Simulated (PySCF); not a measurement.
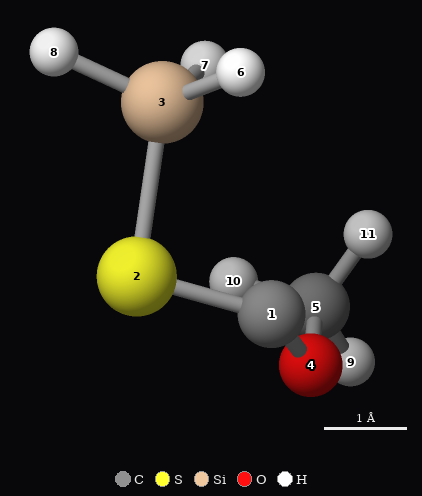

Fig. 1: The input geometry (ball-and-stick view, seen at a tilt; atoms are numbered from 1 in the order of the input).

# C2H6OSSi: EPR calculation

- system: C2H6OSSi, multiplicity 3, SMILES CO[C]S[SiH3]
- method: UKS BP86, pcH-1 on C H O S Si, non-relativistic, mean-field spin-orbit, GIAO (PySCF 2.14.0)

The input
```
{"job": {"kind": "epr", "basis": "pcH-1", "xc": "BP86"}, "charge": 0, "multiplicity": 3}
C      0.263282    -0.770588    -1.245773
S      0.771049    -1.680225     0.152681
Si     1.730464    -0.051245     1.205303
O     -0.968899    -0.537810    -1.636339
C     -1.748234     0.359211    -0.853506
H      2.827693     0.521738     0.376150
H      0.735200     1.014188     1.525668
H      2.287014    -0.632232     2.463035
H     -2.733793     0.427344    -1.329792
H     -1.853952    -0.033073     0.171578
H     -1.277141     1.354256    -0.818678
```

The first line tells a small driver script what to run in PySCF; the rest is the geometry in Å.

Run on 1 CPU thread, shared host.

Launch command:
```bash
OMP_NUM_THREADS=1 python <driver script> task.json out
```

Output
```
UKS, coarse grid
  cycle   1  E = -842.61195902  |g| = 4.01e-01
  cycle   2  E = -842.35963431  |g| = 8.80e-01
  cycle   3  E = -842.65615801  |g| = 1.53e-01
  cycle   4  E = -842.66491614  |g| = 4.92e-02
  cycle   5  E = -842.66608381  |g| = 1.62e-02
  cycle   6  E = -842.66623275  |g| = 5.37e-03
  cycle   7  E = -842.66624847  |g| = 2.80e-03
  cycle   8  E = -842.66625316  |g| = 1.11e-03
  cycle   9  E = -842.66625315  |g| = 3.91e-04
UKS, final grid
  cycle   1  E = -842.66624731  |g| = 7.24e-04
  cycle   2  E = -842.66624639  |g| = 1.57e-03
  cycle   3  E = -842.66624755  |g| = 1.49e-04
  cycle   4  E = -842.66624756  |g| = 1.64e-05
  cycle   5  E = -842.66624756  |g| = 8.76e-06
E = -842.66624756 Eh   <S^2> = 2.0045 (exact 2.0000)
g shifts (ppm)      1          2          3
  rmc          -194       -194       -194
  gc             32         21        -24
  oz_so        -166         -6       2465
  total        -329       -180       2246
hyperfine (MHz)  atom isotope    a_iso     a_fc   dipolar eigenvalues
    0   13C     343.38     343.42    -60.66      5.12     55.54
    1   33S      19.88      19.96    -14.70     -7.59     22.30
    2  29Si     -54.90     -54.96     -6.64      3.01      3.63
    3   17O     -75.14     -75.12    -29.50     10.64     18.86
    4   13C      42.05      42.05     -4.45     -3.82      8.27
    5    1H       1.69       1.69     -2.30     -1.45      3.75
    6    1H      -0.81      -0.82     -2.31     -1.13      3.45
    7    1H      15.15      15.14     -1.57     -0.95      2.52
    8    1H      -0.13      -0.13     -3.37     -2.21      5.58
    9    1H       4.54       4.53     -4.02     -1.81      5.84
   10    1H       3.62       3.62     -4.38     -2.50      6.87
zero-field splitting (cm-1)  D = 0.8756  E = 0.0761  (spin-spin 0.3867, spin-orbit 0.5787)
```

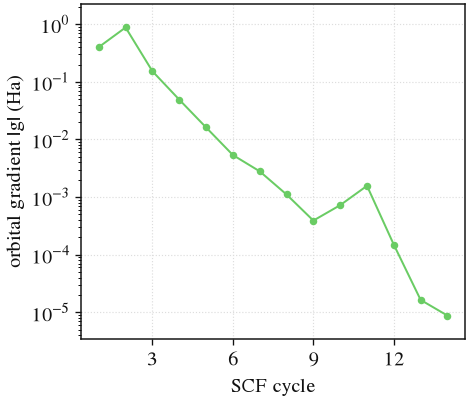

Fig. 2: Convergence of the self-consistent field: orbital gradient |g| against the SCF cycle. All cycles printed in the log are drawn one after another.

Key numbers

- outcome: converged
- total energy: −842.666248 hartree
- ⟨S²⟩: 2.004
- isotropic g: 2.0029
- wall time: 17 s
- peak memory: 0.64 GiB

Hardware used: one thread of AMD EPYC 7R13. The machine was shared with other jobs.
